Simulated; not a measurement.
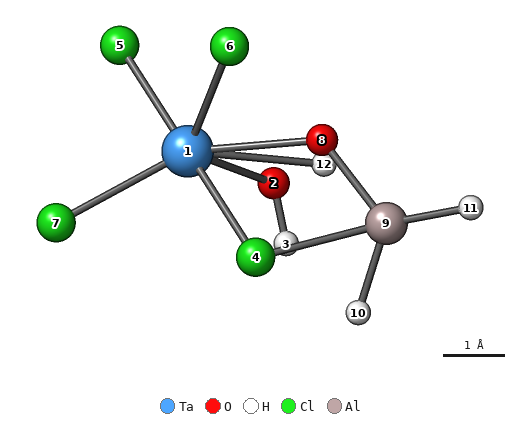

The starting structure (ball-and-stick view, seen at a tilt; atoms are numbered from 1 in the order of the input). Sticks mark near contacts. Bond lengths as drawn: Al–Cl 2.23 Å, Al–H 1.56 Å, Al–O 1.78 Å, Cl–Ta 2.47 Å, H–O 1.01 Å, H–Ta 2.35 Å and O–Ta 2.32 to 2.37 Å.

## Run report: AlTaH$_{4}$Cl$_{4}$O$_{2}$, geometry relaxation (part 1 of 2)

System: AlTaH$_{4}$Cl$_{4}$O$_{2}$.
Method: RKS PBE/def2-SVP.

The input holds or restrains some coordinates. It belongs to a series of runs on one base structure; here: pulled along the bonds that form and break, towards end B. Figures and captions count atoms from 1; the log counts them from 0 in places.

Input:
```yaml
crystal:
  periodic: [false, false, false]
  atoms:
    - { symbol: Ta, position_ang: [0.0, 0.0, 0.0] }
    - { symbol: O, position_ang: [2.37, 0.0, 0.0] }
    - { symbol: H, position_ang: [2.7071, -0.5308, 0.7903] }
    - { symbol: Cl, position_ang: [0.0, 0.0, 2.47] }
    - { symbol: Cl, position_ang: [0.0, 0.0, -2.47] }
    - { symbol: Cl, position_ang: [-1.235, 2.139, 0.0] }
    - { symbol: Cl, position_ang: [-1.235, -2.139, 0.0] }
    - { symbol: O, position_ang: [0.7315, 1.8133, 1.2487] }
    - { symbol: Al, position_ang: [1.3338, 1.7247, 2.9214] }
    - { symbol: H, position_ang: [1.612, 0.3371, 3.5778] }
    - { symbol: H, position_ang: [1.5833, 3.0346, 3.731] }
    - { symbol: H, position_ang: [1.9177, 1.1212, 0.7721] }
basis:
  gaussian: { orbitals: def2-SVP }
hamiltonian:
  xc: pbe
relax:
  f_tol: 0.15
  max_steps: 25
  restrain:
    - { distance: [0, 7], at: 2.02, k: 30.0 }
    - { distance: [11, 1], at: 1.01, k: 30.0 }
    - { distance: [0, 1], at: 3.22, k: 30.0 }
    - { distance: [11, 7], at: 2.21, k: 30.0 }
output:
  orbitals: {}
```

Run on 4 threads of Arm Neoverse N1, 24 GiB of memory available, shared host.

Launched with:
```bash
dft run input.yaml --threads 4 --pin off --max-ram 5120MiB --backend cpu --events-out ev --progress --plain --runs-dir out
```

Log:
```
The last accepted step is kept in [file] (removed where the run ends without a failure and the disk answers)
Engine: dft, aarch64-unknown-linux-gnu
Functional definition: PBE
  parameter kappa = 0.804
  parameter beta = 0.06672455060314922
  exchange = pbe_x(kappa = kappa, mu = beta*pi^2/3)
  correlation = pbe_c(beta = beta)
1795 factors; their error is unknown
mean field evaluation 1: about -62337.4204 eV, gradient 8.5e1 eV
mean field evaluation 2: about -61864.3407 eV, gradient 3.4e2 eV
mean field evaluation 4: about -62324.0916 eV, gradient 8.7e1 eV
mean field evaluation 8: about -62353.4695 eV, gradient 4.6e0 eV
mean field evaluation 16: about -62353.4495 eV, gradient 1.3e-2 eV
mean field -62353.44949792 eV, -2291.4470043626 hartree, gradient 7.3e-5 eV, S^2 0.000000; 1 other end points of the search recorded, 0 dependent functions left out
the calculation of the forces begins
reference -62353.44956591 eV, -2291.4470068612 hartree; 57, 57 occupied and 113, 113 virtual orbitals, 1795 factors
relax step   1: F+E_penalty+E_count = -62353.44949792 eV  Δ(F+E_penalty+E_count) = +0.000e0 eV  max|allowed force component| = 5.245e0 eV/Å  E_restraint = 23.47058960 eV  max|allowed force component, restraints' pulls added| = 2.234e1 eV/Å  Δτ_max = 0.0000 Å  (56 SCF iters, accepted)
  distance Ta 0 - O 7 = 2.3200 Å
  distance H 11 - O 1 = 1.4345 Å
  distance Ta 0 - O 1 = 2.3700 Å
  distance H 11 - O 7 = 1.4537 Å
these checks for a lower state are left out or cut short: starts, cluster_reference, orbital_swaps, neighbouring_geometries, increment
1795 factors; their error is unknown
mean field evaluation 32: about -62353.8897 eV, gradient 1.2e-2 eV
mean field -62353.79340545 eV, -2291.4596427309 hartree, gradient 1.2e-5 eV, S^2 0.000000; 0 other end points of the search recorded, 0 dependent functions left out
[... from here on the field's lines of each further geometry are left out, up to the last ...]
relax step   2: F+E_penalty+E_count = -62353.79340545 eV  Δ(F+E_penalty+E_count) = -3.439e-1 eV  max|allowed force component| = 4.178e0 eV/Å  E_restraint = 9.96674031 eV  max|allowed force component, restraints' pulls added| = 1.567e1 eV/Å  Δτ_max = 0.1949 Å  (46 SCF iters, accepted)
relax step   3: F+E_penalty+E_count = -62354.43220252 eV  Δ(F+E_penalty+E_count) = -6.388e-1 eV  max|allowed force component| = 3.620e0 eV/Å  E_restraint = 2.99988613 eV  max|allowed force component, restraints' pulls added| = 7.598e0 eV/Å  Δτ_max = 0.1948 Å  (48 SCF iters, accepted)
relax step   4: F+E_penalty+E_count = -62356.09233628 eV  Δ(F+E_penalty+E_count) = -1.660e0 eV  max|allowed force component| = 2.931e0 eV/Å  E_restraint = 0.32826983 eV  max|allowed force component, restraints' pulls added| = 3.329e0 eV/Å  Δτ_max = 0.1965 Å  (45 SCF iters, accepted)
relax step   5: F+E_penalty+E_count = -62357.49626805 eV  Δ(F+E_penalty+E_count) = -1.404e0 eV  max|allowed force component| = 1.546e0 eV/Å  E_restraint = 0.06642369 eV  max|allowed force component, restraints' pulls added| = 1.527e0 eV/Å  Δτ_max = 0.1948 Å  (40 SCF iters, accepted)
relax step   6: F+E_penalty+E_count = -62358.33842230 eV  Δ(F+E_penalty+E_count) = -8.422e-1 eV  max|allowed force component| = 1.449e0 eV/Å  E_restraint = 0.04250299 eV  max|allowed force component, restraints' pulls added| = 1.057e0 eV/Å  Δτ_max = 0.1949 Å  (40 SCF iters, accepted)
relax step   7: F+E_penalty+E_count = -62358.93101201 eV  Δ(F+E_penalty+E_count) = -5.926e-1 eV  max|allowed force component| = 1.435e0 eV/Å  E_restraint = 0.05014026 eV  max|allowed force component, restraints' pulls added| = 1.204e0 eV/Å  Δτ_max = 0.1965 Å  (39 SCF iters, accepted)
relax step   8: F+E_penalty+E_count = -62359.36716880 eV  Δ(F+E_penalty+E_count) = -4.362e-1 eV  max|allowed force component| = 1.398e0 eV/Å  E_restraint = 0.06691451 eV  max|allowed force component, restraints' pulls added| = 1.256e0 eV/Å  Δτ_max = 0.1950 Å  (38 SCF iters, accepted)
relax step   9: F+E_penalty+E_count = -62359.64047797 eV  Δ(F+E_penalty+E_count) = -2.733e-1 eV  max|allowed force component| = 1.830e0 eV/Å  E_restraint = 0.07795609 eV  max|allowed force component, restraints' pulls added| = 7.715e-1 eV/Å  Δτ_max = 0.1995 Å  (39 SCF iters, accepted)
relax step  10: F+E_penalty+E_count = -62359.78123459 eV  Δ(F+E_penalty+E_count) = -1.408e-1 eV  max|allowed force component| = 1.980e0 eV/Å  E_restraint = 0.09308504 eV  max|allowed force component, restraints' pulls added| = 4.302e-1 eV/Å  Δτ_max = 0.1995 Å  (39 SCF iters, accepted)
relax step  11: F+E_penalty+E_count = -62359.81080150 eV  Δ(F+E_penalty+E_count) = -2.957e-2 eV  max|allowed force component| = 1.945e0 eV/Å  E_restraint = 0.09165911 eV  max|allowed force component, restraints' pulls added| = 4.161e-1 eV/Å  Δτ_max = 0.1798 Å  (38 SCF iters, accepted)
relax step  12: F+E_penalty+E_count = -62359.82453188 eV  Δ(F+E_penalty+E_count) = -1.373e-2 eV  max|allowed force component| = 2.083e0 eV/Å  E_restraint = 0.09774467 eV  max|allowed force component, restraints' pulls added| = 4.355e-1 eV/Å  Δτ_max = 0.0839 Å  (35 SCF iters, accepted)
the calculation of the forces begins
reference -62359.83901433 eV, -2291.6818147598 hartree; 57, 57 occupied and 113, 113 virtual orbitals, 1795 factors
relax step  13: F+E_penalty+E_count = -62359.83894619 eV  Δ(F+E_penalty+E_count) = -1.441e-2 eV  max|allowed force component| = 2.128e0 eV/Å  E_restraint = 0.10305126 eV  max|allowed force component, restraints' pulls added| = 1.084e-1 eV/Å  Δτ_max = 0.1216 Å  (34 SCF iters, accepted)
  distance Ta 0 - O 7 = 1.9406 Å
  distance H 11 - O 1 = 0.9920 Å
  distance Ta 0 - O 1 = 3.2046 Å
  distance H 11 - O 7 = 2.2132 Å
1795 factors; their error is unknown
mean field evaluation 128: about -62346.7632 eV, gradient 8.2e1 eV
```

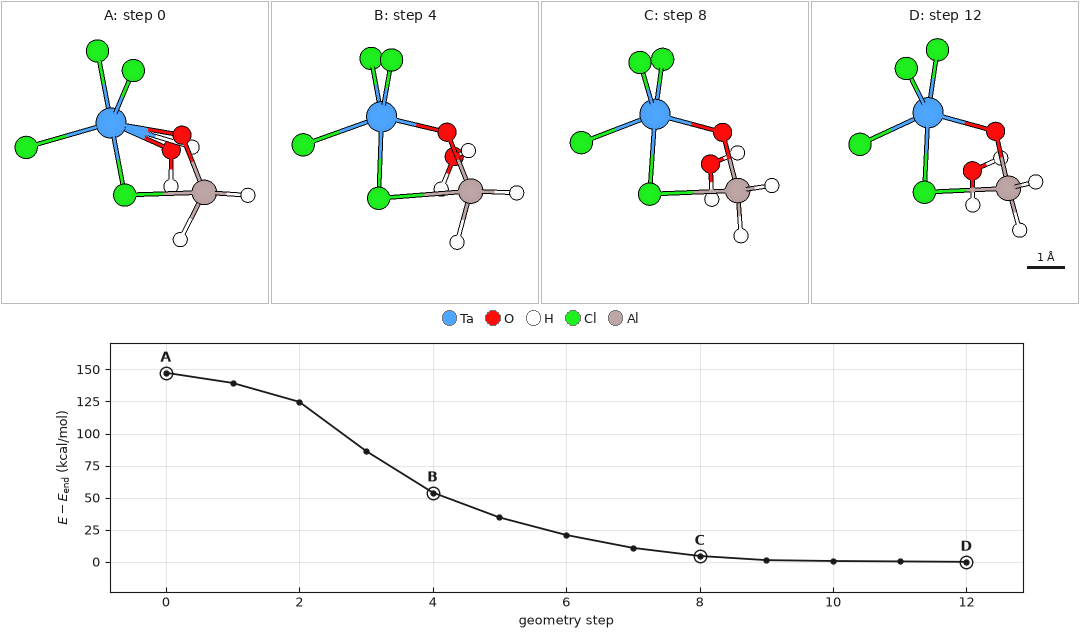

Frames of the restrained relaxation (ball-and-stick view, seen at a tilt) above the curves, on which the letters mark them (the first geometry is step 0 here and step 1 in the log).

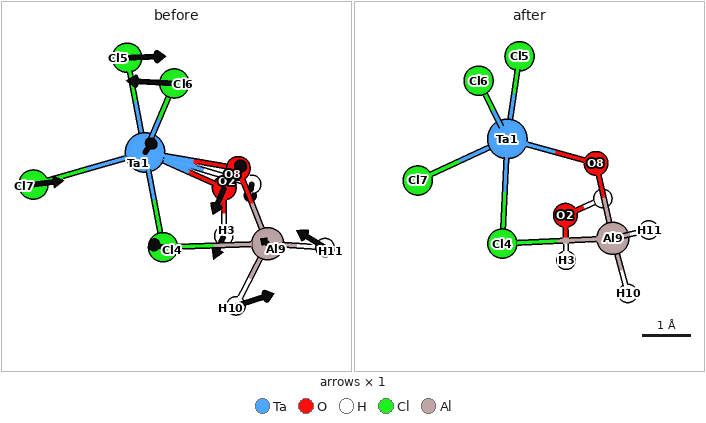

Before (left) and after (right) the restrained relaxation, at one scale (ball-and-stick view, seen at a tilt). The black arrows give the displacements, at true length. The energy falls by 147.3 kcal/mol in 12 geometry steps. The largest force component goes from 5.2 to 2.1 eV/Å. H12 moves most after the best rigid fit: 1.19 Å. By element the largest moves are H 1.19 Å, Cl 1.17 Å, Ta 0.73 Å, O 0.71 Å, Al 0.22 Å. Distances before and after: Ta1–O2 2.370 → 3.205 Å, Ta1–H12 2.352 → 3.100 Å, O2–H12 1.435 → 0.992 Å, Ta1–O8 2.320 → 1.941 Å. New bonds form: O2–H12 (1.43 → 0.99 Å). Bonds break: Ta1–O2 (2.37 → 3.20 Å). Among the angles that change: Cl6–Ta1–O8 58.7° → 111.3°, Cl4–Al9–H10 60.2° → 105.8°, Cl4–Al9–H11 148.4° → 108.8°. (Atoms are counted from 1 in the order of the input.)

```
mean field -62359.83894619 eV, -2291.6818122557 hartree, gradient 2.2e-5 eV, S^2 0.000000; 1 other end points of the search recorded, 0 dependent functions left out
the calculation of the forces begins
reference -62359.83901433 eV, -2291.6818147598 hartree; 57, 57 occupied and 113, 113 virtual orbitals, 1795 factors
Total energy: -62359.83901433 eV, -2291.6818147598 hartree
Atom 0 at    -0.354837     0.609504     0.155475 Å, force     2.127907     1.123842     0.908017 eV/Å
Atom 1 at     2.614740    -0.592637     0.232308 Å, force    -0.294444     0.660012     0.054596 eV/Å
Atom 2 at     2.767172    -0.942998     1.132370 Å, force    -0.015035     0.016684    -0.011179 eV/Å
Atom 3 at    -0.634928     0.120308     2.703905 Å, force     0.028032     0.047183    -0.021140 eV/Å
Atom 4 at     0.231442     0.929993    -2.043266 Å, force    -0.012043     0.005291     0.020171 eV/Å
Atom 5 at    -2.345334     1.720790     0.112612 Å, force    -0.027963     0.036798     0.016853 eV/Å
Atom 6 at    -0.731718    -1.662925    -0.037346 Å, force     0.001264    -0.026682    -0.013599 eV/Å
Atom 7 at     1.046970     1.702251     0.934498 Å, force    -1.830807    -1.240329    -0.822799 eV/Å
Atom 8 at     1.208101     1.604289     2.776513 Å, force     0.013916    -0.040434    -0.045437 eV/Å
Atom 9 at     2.478358     0.705646     3.155181 Å, force     0.014277    -0.000497     0.001225 eV/Å
Atom 10 at     0.775096     2.921956     3.555938 Å, force    -0.010164     0.012544    -0.027117 eV/Å
Atom 11 at     2.730336     0.383922     0.363112 Å, force     0.005060    -0.594412    -0.059591 eV/Å
Dipole moment:    -0.028303     0.019361    -0.061386 e Å
```

Trajectory as extended XYZ (Å, eV, eV/Å), 13 frames, from step=1 to step=13:
```
12
Properties=species:S:1:pos:R:3:forces:R:3 step=1 energy=-62353.44950
Ta    0.0000    0.0000    0.0000    0.3262   2.7490  -0.3167
O     2.3700    0.0000    0.0000   -2.5947   0.6518   2.1307
H     2.7071   -0.5308    0.7903   -0.2983   0.3632  -0.9702
Cl    0.0000    0.0000    2.4700   -4.1162  -4.7724   0.3254
Cl    0.0000    0.0000   -2.4700    0.1359  -0.0498   1.8765
Cl   -1.2350    2.1390    0.0000   -1.2115  -1.9745  -1.3665
Cl   -1.2350   -2.1390    0.0000    1.1077   1.8462   0.2824
O     0.7315    1.8133    1.2487    5.2455  -0.2450  -2.9722
Al    1.3338    1.7247    2.9214    0.2585   0.9760   0.2716
H     1.6120    0.3371    3.5778    2.0941  -0.2484   1.0507
H     1.5833    3.0346    3.7310   -0.1083   0.4981   0.1172
H     1.9177    1.1212    0.7721   -0.8388   0.2057  -0.4288
12
Properties=species:S:1:pos:R:3:forces:R:3 step=2 energy=-62353.79340
Ta   -0.1572    0.0898    0.0369    1.2880   2.3590  -0.2387
O     2.5106    0.0619    0.0361   -2.9826   2.0194   2.1800
H     2.7120   -0.5380    0.7973    0.1484   0.0168  -0.2976
Cl   -0.0452   -0.0488    2.4782   -3.4691  -4.1082   0.3347
Cl    0.0005    0.0001   -2.4444    0.0889   0.0345   1.9026
Cl   -1.2606    2.1251   -0.0185   -2.3063  -1.0500  -1.5648
Cl   -1.2229   -2.1162    0.0040    0.6560   1.6798   0.3205
O     0.6529    1.8147    1.2342    4.1784  -0.3868  -1.5904
Al    1.3253    1.7270    2.9106   -0.0491   0.5627  -0.3342
H     1.6367    0.3367    3.5884    1.8637  -0.0006   0.7700
H     1.5813    3.0396    3.7312   -0.1300   0.4226   0.0240
H     2.0520    1.0082    0.6874    0.7137  -1.5493  -1.5061
```

The PBE/def2-SVP relaxation behind this (12 atoms in its input) took 95 s (wall time) on 4 threads of Arm Neoverse N1. The machine was shared, so the time is rough. The program was a development build.
